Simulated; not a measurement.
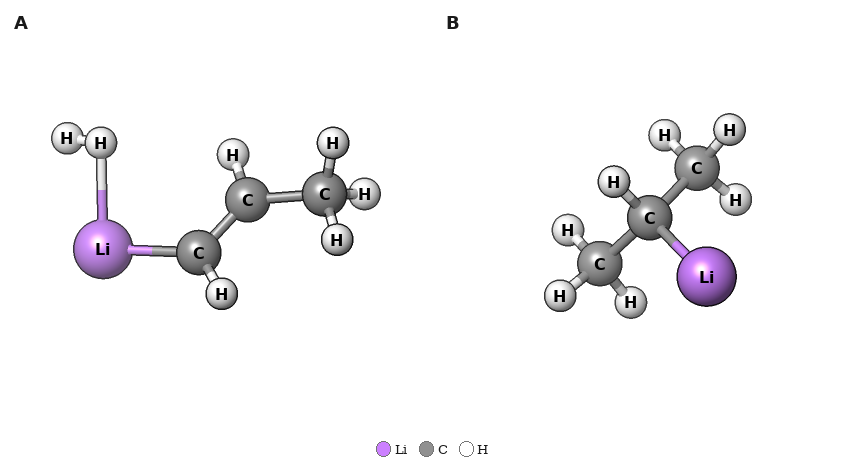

2 stationary structures of one formula. Geometries: PBE0-D4/def2-TZVP. Electronic energies: RHF-CCSD(T) (frozen core)/def2-TZVPP, without zero-point energy. No frequency run is at hand to confirm each as a minimum. Each is one conformer, not always the lowest.

Which structure is the most stable?

B is lowest; A lies 1.012 eV above it.

Give E(B) − E(A) in eV at these levels too: PBE-D4/def2-TZVPP; ωB97M-V/def2-TZVPP; PBE0-D4/def2-TZVPP; B3LYP-D4/def2-TZVPP; PBE0-D4/def2-TZVP; r2SCAN-D4/def2-TZVPP; RHF-CCSD(T) (frozen core)/def2-TZVPP.

```tsv
level	E(B) − E(A) (eV)
PBE-D4/def2-TZVPP	−1.042
ωB97M-V/def2-TZVPP	−1.062
PBE0-D4/def2-TZVPP	−1.149
B3LYP-D4/def2-TZVPP	−0.945
PBE0-D4/def2-TZVP	−1.166
r2SCAN-D4/def2-TZVPP	−1.036
RHF-CCSD(T) (frozen core)/def2-TZVPP	−1.012
```

Timing: 14 timed runs behind this (inputs of 11 atoms) took 2.3 to 74 s of wall time each (median 4.6 s), on 2 threads of Arm Neoverse V1. The hosts were shared, so the times are rough. The program was a development build.
